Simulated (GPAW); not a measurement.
# Cu/1 ML Cr on Cu(001), 2 substrate layers: cost and accuracy of the smearing, part 2 of 2

Two starts of Cu/1 ML Cr on Cu(001), 2 substrate layers are run at each rung of the smearing. Which rung is enough?

GPAW 26.7.0; PBE; plane waves with GPAW's PAW setups, scalar-relativistic.

So far, largest spin moment in the augmentation sphere (μB): step 3 (rung 1 (width 0.4 eV), start antiferro q=(1/2,1/2,0) +-) 1.90; step 5 (smearing width 0.2 eV) 2.45.

### 7. Rung 3 (width 0.1 eV), start antiferro q=(1/2,1/2,0) +-

Contents of order2.py:

```python
import json
import numpy as np
from ase import Atoms
from ase.parallel import paropen, parprint
from gpaw import GPAW

atoms = Atoms(['Cu', 'Cu', 'Cu', 'Cu', 'Cr', 'Cr', 'Cu', 'Cu'],
    cell=[[5.112382, 0.0, 0.0],
         [2.556191, 2.556191, 0.0],
         [0.0, 0.0, 19.427885]],
    scaled_positions=[[0.0, 0.0, 0.360307],
         [0.5, 0.0, 0.360307],
         [0.0, 0.5, 0.453343],
         [0.5, 0.5, 0.453343],
         [0.0, 0.0, 0.546518],
         [0.5, 0.0, 0.546518],
         [0.0, 0.5, 0.639693],
         [0.5, 0.5, 0.639693]],
    pbc=True,
    magmoms=[0.0, 0.0, 0.0, 0.0, 2.5, -2.5, 0.0, 0.0])
atoms.calc = GPAW(mode={'name': 'pw', 'ecut': 550},
    xc='PBE',
    kpts={'size': (5, 10, 1), 'gamma': True},
    occupations={'name': 'fermi-dirac', 'width': 0.1},
    convergence={'density': 1e-05, 'energy': 1e-05},
    maxiter=200,
    symmetry={'tolerance': 1e-4},
    txt='order2.txt')
e = atoms.get_potential_energy(force_consistent=True)
res = {'free_energy': e, 'energy_sigma0': atoms.get_potential_energy(), 'fermi_energy': atoms.calc.get_fermi_level()}
res['moments'] = atoms.get_magnetic_moments().tolist()
res['total'] = atoms.get_magnetic_moment()
parprint('site moments (muB):', np.round(res['moments'], 3))
parprint(f"total moment: {res['total']:.3f} muB")
parprint(f'free energy: {e:.6f} eV')
atoms.calc.write('order2.gpw')
with paropen('results.json', 'w') as f:
    json.dump(res, f)
```

Launch:

```
$ OMP_NUM_THREADS=1 mpirun -n 4 gpaw python order2.py > order2.log
```

The log of the run:

```text
UserWarning: Initial realspace grid (28,20,108) inconsistent with symmetries.
UserWarning: Initial realspace grid (28,20,108) inconsistent with symmetries.
UserWarning: Initial realspace grid (28,20,108) inconsistent with symmetries.
UserWarning: Initial realspace grid (28,20,108) inconsistent with symmetries.
UserWarning: Using symmetrized grid: (28,28,108).

UserWarning: Using symmetrized grid: (28,28,108).

[...]
|         34 |        -0.627 |     1.000 |        -0.627 |     1.000 |
[...]
|         44 |         3.602 |     0.000 |         3.602 |     0.000 |
|         45 |         3.602 |     0.000 |         3.602 |     0.000 |
|         46 |         3.859 |     0.000 |         3.859 |     0.000 |
|        ... |               |           |               |           |
|         50 |         6.019 |     0.000 |         6.019 |     0.000 |

No gap
No difference between direct/indirect transitions

[key lines of the parts left out:]
Free energy:     -37.588651
Converged in 26 steps
dipole moment: (-69.365894, -23.501422, 0.044288)  # |e|*Ang
Fermi level: 0.777
```

Elapsed: 2 min, on 4 MPI ranks of Intel Xeon 6975P-C (Granite Rapids), shared host; peak memory 1.9 GiB; 8 min of CPU time.

Numbers from this step:

```yaml
magnetization: 0 μB
final_state: antiferromagnetic
largest_moment: 2.534 μB
```

This start lies -297.0 meV a seeded atom from the first, a change of -60.4 meV since rung 2; its largest moment is 2.53 μB.

### 8. Rung 4 (width 0.05 eV), start ferro +

Contents of order1.py:

```python
import json
import numpy as np
from ase import Atoms
from ase.parallel import paropen, parprint
from gpaw import GPAW

atoms = Atoms(['Cu', 'Cu', 'Cr', 'Cu'],
    cell=[[2.556191, 0.0, 0.0],
         [0.0, 2.556191, 0.0],
         [0.0, 0.0, 19.427885]],
    scaled_positions=[[0.0, 0.0, 0.360307],
         [0.5, 0.5, 0.453343],
         [0.0, 0.0, 0.546518],
         [0.5, 0.5, 0.639693]],
    pbc=True,
    magmoms=[0.0, 0.0, 2.5, 0.0])
atoms.calc = GPAW(mode={'name': 'pw', 'ecut': 550},
    xc='PBE',
    kpts={'size': (10, 10, 1), 'gamma': True},
    occupations={'name': 'fermi-dirac', 'width': 0.05},
    convergence={'density': 1e-05, 'energy': 1e-05},
    maxiter=200,
    symmetry={'tolerance': 1e-4},
    txt='order1.txt')
e = atoms.get_potential_energy(force_consistent=True)
res = {'free_energy': e, 'energy_sigma0': atoms.get_potential_energy(), 'fermi_energy': atoms.calc.get_fermi_level()}
res['moments'] = atoms.get_magnetic_moments().tolist()
res['total'] = atoms.get_magnetic_moment()
parprint('site moments (muB):', np.round(res['moments'], 3))
parprint(f"total moment: {res['total']:.3f} muB")
parprint(f'free energy: {e:.6f} eV')
atoms.calc.write('order1.gpw')
with paropen('results.json', 'w') as f:
    json.dump(res, f)
```

Launch:

```
$ OMP_NUM_THREADS=1 mpirun -n 4 gpaw python order1.py > order1.log
```

The log of the run:

```text
site moments (muB): [ 0.  0. -0.  0.]
total moment: 0.000 muB
free energy: -18.463875 eV

--- order1.txt ---
Input parameters:
  mode=PW(ecut=550),
  convergence={'density': 1e-05, 'energy': 1e-05},
  kpts=MonkhorstPack(size=(10, 10, 1), gamma=True),
  maxiter=200,
  occupations=Occupations(name='fermi-dirac', width=0.05),
  symmetry=Symmetry(tolerance=0.0001),
  xc=XC(name='PBE')

Diagonalizing LCAO Hamiltonian
[...]
|         14 |        -1.196 |     1.000 |        -1.196 |     1.000 |
|         15 |        -1.133 |     1.000 |        -1.133 |     1.000 |
[...]
|         25 |         4.765 |     0.000 |         4.765 |     0.000 |
|         26 |         5.077 |     0.000 |         5.077 |     0.000 |
|         27 |         6.559 |     0.000 |         6.559 |     0.000 |
|         28 |         7.874 |     0.000 |         7.874 |     0.000 |

No gap
No difference between direct/indirect transitions

[key lines of the parts left out:]
Free energy:     -18.463875
Converged in 33 steps
dipole moment: (-11.809055, -11.809055, 0.007364)  # |e|*Ang
Fermi level: 0.637
```

Wall time 33 s (4 MPI ranks); peak memory 0.93 GiB; 2.2 min of CPU time.

This step gave:

| Quantity | Value |
| --- | --- |
| final state | non-magnetic |

After 33 cycles the seed has died away: no moment is left.

### 9. Rung 4 (width 0.05 eV), start antiferro q=(1/2,1/2,0) +-

order2.py is the script of step 7 with these lines changed:

```diff
@@ -23,3 +23,3 @@
     kpts={'size': (5, 10, 1), 'gamma': True},
-    occupations={'name': 'fermi-dirac', 'width': 0.1},
+    occupations={'name': 'fermi-dirac', 'width': 0.05},
     convergence={'density': 1e-05, 'energy': 1e-05},
```

Launch:

```
$ OMP_NUM_THREADS=1 mpirun -n 4 gpaw python order2.py > order2.log
```

The log of the run:

```text
UserWarning: Initial realspace grid (28,20,108) inconsistent with symmetries.
UserWarning: Initial realspace grid (28,20,108) inconsistent with symmetries.
UserWarning: Initial realspace grid (28,20,108) inconsistent with symmetries.
UserWarning: Initial realspace grid (28,20,108) inconsistent with symmetries.
UserWarning: Using symmetrized grid: (28,28,108).

UserWarning: Using symmetrized grid: (28,28,108).

[...]
|         34 |        -0.621 |     1.000 |        -0.621 |     1.000 |
[...]
|         44 |         3.611 |     0.000 |         3.611 |     0.000 |
|         45 |         3.611 |     0.000 |         3.611 |     0.000 |
|         46 |         3.866 |     0.000 |         3.866 |     0.000 |
|        ... |               |           |               |           |
|         50 |         6.028 |     0.000 |         6.028 |     0.000 |

No gap
No difference between direct/indirect transitions

[key lines of the parts left out:]
Free energy:     -37.541852
Converged in 27 steps
dipole moment: (-69.363582, -23.500435, 0.054451)  # |e|*Ang
Fermi level: 0.834
```

It took 2.1 min on 4 MPI ranks; peak memory 1.9 GiB; 8.4 min of CPU time.

This step gave:

```yaml
magnetization: 0 μB
final_state: antiferromagnetic
largest_moment: 2.556 μB
```

This start lies -307.1 meV a seeded atom from the first, a change of -10.0 meV since rung 3; its largest moment is 2.56 μB.

### 10. Rung 5 (width 0.02 eV), start ferro +

order1.py is the script of step 8 with these lines changed:

```diff
@@ -19,3 +19,3 @@
     kpts={'size': (10, 10, 1), 'gamma': True},
-    occupations={'name': 'fermi-dirac', 'width': 0.05},
+    occupations={'name': 'fermi-dirac', 'width': 0.02},
     convergence={'density': 1e-05, 'energy': 1e-05},
```

Launch:

```
$ OMP_NUM_THREADS=1 mpirun -n 4 gpaw python order1.py > order1.log
```

The log of the run:

```text
site moments (muB): [-0.  0. -0.  0.]
total moment: -0.000 muB
free energy: -18.455568 eV

--- order1.txt ---
Input parameters:
  mode=PW(ecut=550),
  convergence={'density': 1e-05, 'energy': 1e-05},
  kpts=MonkhorstPack(size=(10, 10, 1), gamma=True),
  maxiter=200,
  occupations=Occupations(name='fermi-dirac', width=0.02),
  symmetry=Symmetry(tolerance=0.0001),
  xc=XC(name='PBE')

Diagonalizing LCAO Hamiltonian
[...]
|         14 |        -1.196 |     1.000 |        -1.196 |     1.000 |
|         15 |        -1.130 |     1.000 |        -1.130 |     1.000 |
[...]
|         25 |         4.764 |     0.000 |         4.764 |     0.000 |
|         26 |         5.077 |     0.000 |         5.077 |     0.000 |
|         27 |         6.558 |     0.000 |         6.558 |     0.000 |
|         28 |         7.874 |     0.000 |         7.874 |     0.000 |

No gap
No difference between direct/indirect transitions

[key lines of the parts left out:]
Free energy:     -18.455568
Converged in 58 steps
dipole moment: (-11.808211, -11.808211, 0.007054)  # |e|*Ang
Fermi level: 0.603
```

Run time: 55 s. Hardware: 4 MPI ranks; peak memory 0.94 GiB; 3.6 min of CPU time.

Numbers from this step:

```yaml
final_state: non-magnetic
```

After 58 cycles the seed has died away: no moment is left.

### 11. Rung 5 (width 0.02 eV), start antiferro q=(1/2,1/2,0) +-

order2.py is the script of step 9 with these lines changed:

```diff
@@ -23,3 +23,3 @@
     kpts={'size': (5, 10, 1), 'gamma': True},
-    occupations={'name': 'fermi-dirac', 'width': 0.05},
+    occupations={'name': 'fermi-dirac', 'width': 0.02},
     convergence={'density': 1e-05, 'energy': 1e-05},
```

Launch:

```
$ OMP_NUM_THREADS=1 mpirun -n 4 gpaw python order2.py > order2.log
```

The log of the run:

```text
UserWarning: Initial realspace grid (28,20,108) inconsistent with symmetries.
UserWarning: Initial realspace grid (28,20,108) inconsistent with symmetries.
UserWarning: Initial realspace grid (28,20,108) inconsistent with symmetries.
UserWarning: Initial realspace grid (28,20,108) inconsistent with symmetries.
UserWarning: Using symmetrized grid: (28,28,108).

UserWarning: Using symmetrized grid: (28,28,108).

[...]
|         34 |        -0.618 |     1.000 |        -0.618 |     1.000 |
[...]
|         44 |         3.613 |     0.000 |         3.613 |     0.000 |
|         45 |         3.613 |     0.000 |         3.613 |     0.000 |
|         46 |         3.872 |     0.000 |         3.872 |     0.000 |
|        ... |               |           |               |           |
|         50 |         6.030 |     0.000 |         6.030 |     0.000 |

No gap
No difference between direct/indirect transitions

[key lines of the parts left out:]
Free energy:     -37.525810
Converged in 30 steps
dipole moment: (-69.361268, -23.499713, 0.062500)  # |e|*Ang
Fermi level: 0.852
```

It took 2.3 min on 4 MPI ranks; peak memory 1.9 GiB.

This step gave:

```yaml
magnetization: 0 μB
final_state: antiferromagnetic
largest_moment: 2.570 μB
```

This start lies -307.3 meV a seeded atom from the first, a change of -0.3 meV since rung 4; its largest moment is 2.57 μB.

### 12. The rungs together

Ladder, by row:

```csv
rung,smearing (eV),state from the first start,state from the second start,second less first (meV a seeded atom),"moment, first (μB)","moment, second (μB)",CPU time (s)
1,0.4,non-magnetic,antiferromagnetic,-63.54,5.13e-5,1.899,692.2
2,0.2,non-magnetic,antiferromagnetic,-236.6,0,2.449,625.9
3,0.1,non-magnetic,antiferromagnetic,-297,0,2.534,614.2
4,0.05,non-magnetic,antiferromagnetic,-307.1,0,2.556,632.6
5,0.02,non-magnetic,antiferromagnetic,-307.3,5.76e-5,2.57,762.5
```

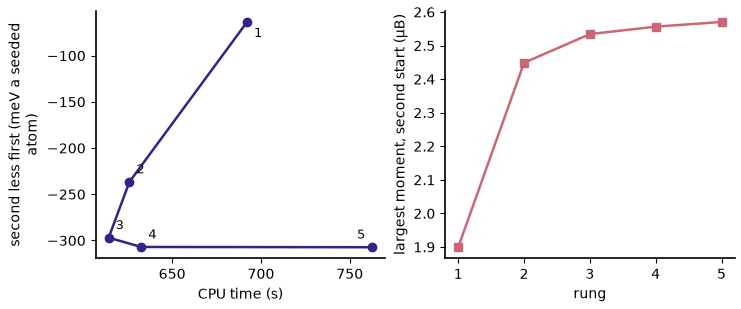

Result against cost, rungs numbered as in the table, and the moment by rung.

### 13. Results

```
range of the moment in the table, second start           : 1.90 to 2.57 μB
range of CPU time                                        : 10 min to 13 min
range of the energy difference                           : -307 to -63.5 meV a seeded atom
first rung from which all stay within 15 meV of the last : 3
```

**Reading.** From rung 3 on the result stays within 10 meV of the last rung, inside the margin of 15 meV set for it, at 81 % of the last rung's cost. The second start ends lower on every rung of the table; whether functional and cell give the true order is another question. The mesh stays the same, and a narrow smearing needs a finer one, so the last rung is no sure reference.

[Logs and program files are shortened in this print: banners, set-up blocks, solver, clock and traceback lines can be left out without a mark of their own.]

[Logs are printed without paths, hosts, clocks, repeated set-up lines and the standing remarks that a program may print on its own settings, such as how far it seeks lower states.]

[Hosts, paths, dates, database ids (printed as entryN), source tags and the programs' standing remarks are cut or masked in the printed files.]

[Where a cell is said to come from a database of computed structures, the database is the Materials Project.]
